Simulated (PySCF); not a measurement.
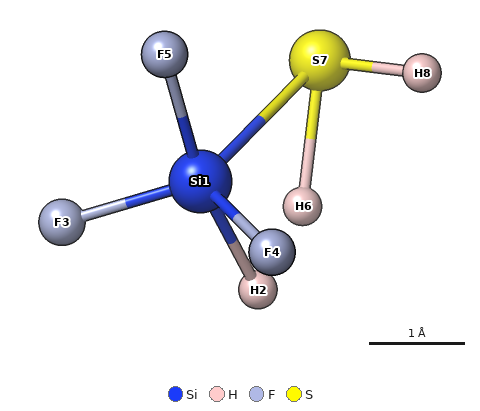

*The structure as given in the input (ball-and-stick view, seen at a tilt; atoms are numbered from 1 in the order of the input).*

Frequency calculation, with input and output: SiH3SF3

- system: SiH3SF3
- method: RKS PBE0-D4/def2-TZVP, density fitting (PySCF 2.14.0)

The geometry is a transition state. The reaction was set up to form Si1–S7 and H2–H6 and to break Si1–H2 and H6–S7 (atoms counted from 1 in the order of the input); sticks are drawn by distance alone. The geometry comes from this level: PBE0-D4/def2-TZVP.

The input
```python
import json, numpy as np
from pyscf import gto, scf, dft, mp, cc
EV, BOHR = 27.211386245988, 0.529177210903
mol = gto.M(atom="""
Si -0.513146 0.327027 -0.322810
H -0.806478 -1.015731 0.562223
F -1.412726 -0.284483 -1.476574
F -1.149227 1.165167 0.868833
F 0.120017 1.553537 -1.132376
H 0.316266 -1.197842 0.483549
S 1.651242 -0.632355 -0.057010
H 1.794052 0.084680 1.074065
""", basis="def2-tzvp", charge=0, spin=0, max_memory=8670, verbose=0)
def mean_field(mol, dm=None):
    mf = dft.RKS(mol, xc="pbe0").density_fit()
    mf.conv_tol = 1e-9; mf.grids.level = 4
    mf.kernel(dm0=dm)
    if not mf.converged: mf = mf.newton().run(mf.mo_coeff, mf.mo_occ)
    assert mf.converged
    return mf
def d4(mol):
    from pyscf.dispersion.dftd4 import DFTD4Dispersion
    real = gto.M(atom=[(mol.atom_pure_symbol(i), mol.atom_coord(i)) for i in range(8)], unit='B', charge=mol.charge, spin=None, basis='def2-svp', verbose=0)
    r = DFTD4Dispersion(real, xc="pbe0", atm=True).get_dispersion(grad=True); return r["energy"], r["gradient"]
def energy_and_gradient(mol, dm=None):
    mf = mean_field(mol, dm); e, g = d4(mol)
    return mf, (mf.e_tot + e) * EV, (mf.nuc_grad_method().kernel()[:8] + g) * EV / BOHR
out = {}
from pyscf.hessian import thermo
mf = mean_field(mol); n = mol.natm; h = mf.Hessian().kernel(); x0 = mol.atom_coords()
for i in range(n):
    for a in range(3):
        g = []
        for s in (1, -1):
            x = x0.copy(); x[i, a] += s * 0.005; g.append(d4(mol.set_geom_(x, unit='B', inplace=False))[1])
        h[i, :, a, :] += (g[0] - g[1]) / 0.01
for i in range(n): h[i, i] -= h[i].sum(0)  # translational sum rule: the analytic Hessian lacks the grid's response
w = thermo.harmonic_analysis(mol, h, imaginary_freq=False)['freq_wavenumber']; r = w[w > 0] * 1.239842e-4; T = [298.15, 498.15, 698.15, 898.15]
print("Vibrations: " + " ".join(f"{a:.2f}" for a in w) + f" cm⁻¹, zero-point energy {r.sum() / 2:.6f} eV")
A = [r.sum() / 2 + 8.617333e-5 * t * np.log(1 - np.exp(-r / 8.617333e-5 / t)).sum() for t in T]
out.update(energy=(mf.e_tot + d4(mol)[0]) * EV, converged=True, hessian=(h.transpose(0, 2, 1, 3).reshape(3 * n, -1) * EV / BOHR**2).round(5).tolist(), temperatures=T, free_energy=A)
out['s2'] = mf.spin_square()[0]; out['nelec'] = mol.nelec
print(f"Total energy {out['energy']:.6f} eV, <S^2> {out['s2']:.4f}")
json.dump(out, open("out.json", "w"), default=float)
```

Command:
```bash
OMP_NUM_THREADS=4 python run.py
```

What the program printed
```
Vibrations: -1160.26 48.81 161.62 241.34 265.41 371.67 425.95 465.30 583.79 809.41 863.51 884.24 990.63 1100.06 1250.40 1492.38 1757.93 2695.56 cm⁻¹, zero-point energy 0.893182 eV
Total energy -26905.572304 eV, <S^2> 0.0000
```

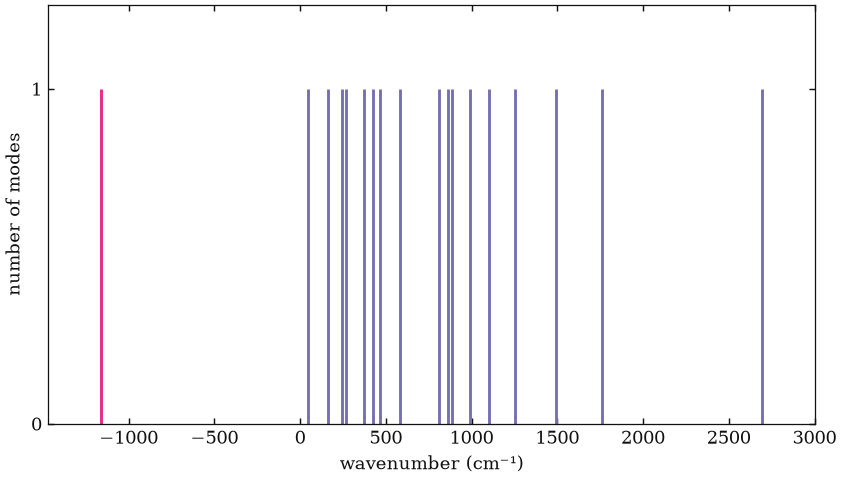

*Harmonic vibrational wavenumbers from the force constants; neighbouring modes closer than 18 cm⁻¹ are counted in one stick, and imaginary ones are drawn at negative wavenumbers.*

18 modes from 1160i to 2696 cm⁻¹, 1 imaginary beyond 8i (1160i cm⁻¹): a first-order saddle point, if the geometry is stationary.

Results in brief

| quantity | value |
| --- | --- |
| outcome | converged |
| total energy | −26905.5723 eV |
| hardware | 4 threads of Arm Neoverse V2, 23 GiB of memory available, shared host |
| wall time | 4.8 min (CPU time 18 min) |
| peak memory | 2.7 GiB |
